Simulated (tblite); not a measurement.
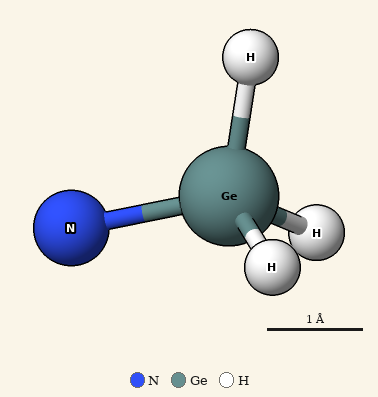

*The structure (ball-and-stick view, seen at a tilt). Sticks mark near contacts.*

Bond lengths as drawn: Ge–H 1.50 Å and Ge–N 1.73 Å.

# Dissociation calculation of GeNH$_{3}$

- system: GeNH$_{3}$, multiplicity 3, SMILES [N][GeH3]
- method: GFN1-xTB, U-SCC (tblite 0.8.0)

The geometry comes from this level: GFN2-xTB.

The input (job.py):
```python
import json
import numpy as np
from tblite.interface import Calculator
from tblite.interface import symbols_to_numbers

symbols = list(map(str, np.loadtxt("input.xyz", skiprows=2, usecols=0, dtype=str, ndmin=1)))
numbers = np.array(symbols_to_numbers(symbols))
positions = np.loadtxt("input.xyz", skiprows=2, usecols=(1, 2, 3), ndmin=2) / 0.529177210903

def run(atoms, charge, uhf):
    xtb = Calculator("GFN1-xTB", numbers[atoms], positions[atoms], charge=charge, uhf=uhf)
    xtb.set("verbosity", 0)
    xtb.add("spin-polarization", 1.0)
    return xtb.singlepoint()

sp = run(list(range(len(numbers))), 0, 2)
a, b = [0, 1, 3, 4], [2]  # atoms on either side of the bond
channels = [[0, 1, 0, 1], [1, 0, -1, 0]]  # charge and unpaired electrons of a, then of b
print(f"whole molecule: E = {sp.get('energy'):.8f} Eh")
print("fragment a:", " ".join(symbols[i] for i in a), "  fragment b:", " ".join(symbols[i] for i in b))
de = []
for qa, na, qb, nb in channels:
    ea, eb = run(a, qa, na).get("energy"), run(b, qb, nb).get("energy")
    de.append(float(ea + eb - sp.get("energy")))
    print(f"a({qa:+d}, {na}) + b({qb:+d}, {nb}): E(a) = {ea:.6f}, E(b) = {eb:.6f} Eh, snapping energy {de[-1] * 627.5095:.3f} kcal/mol")
out = {k: np.asarray(sp.get(k)).tolist() for k in ("energy", "gradient", "charges", "dipole", "orbital-energies", "orbital-occupations")}
out.update(symbols=symbols, positions=(positions * 0.529177210903).tolist(), snap=de)
json.dump(out, open("results.json", "w"))
```

File input.xyz:
```
5

N     -0.957900     0.020900     1.433700
Ge     0.005750    -0.000130    -0.008750
H     -0.726050     0.592710    -1.180850
H      0.400050    -1.397520    -0.399400
H      1.278160     0.784040     0.155290
```

Launch command:
```bash
python job.py
```

Log:
```
whole molecule: E = -6.32766303 Eh
fragment a: N Ge H H   fragment b: H
a(+0, 1) + b(+0, 1): E(a) = -5.785992, E(b) = -0.437242 Eh, snapping energy 65.530 kcal/mol
a(+1, 0) + b(-1, 0): E(a) = -5.221648, E(b) = -0.567809 Eh, snapping energy 337.729 kcal/mol
```

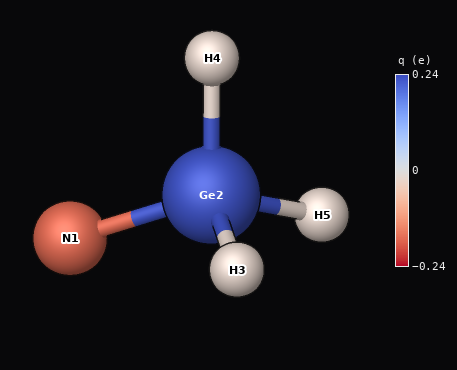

*Mulliken charges, as the colour of each atom (ball-and-stick view, seen at a tilt; atoms are numbered from 1 in the order of the input).*

By element: N −0.17, Ge +0.23 and H −0.02 e.

Results in brief:

- outcome: converged
- total energy: −6.327663 hartree
- basis functions: 19
- largest force: 2.879 eV/Å
- dipole moment: 1.29 D
- hardware: 1 thread of Intel Xeon @ 2.50GHz (Skylake/Cascade Lake), 189 GiB of memory available, shared host
- peak memory: 0.069 GiB

The tblite run behind this (5 atoms in its input) took 0.35 s (wall time) on one thread of Intel Xeon at 2.5 GHz (Skylake/Cascade Lake). The machine was shared with other jobs, which can slow a run.
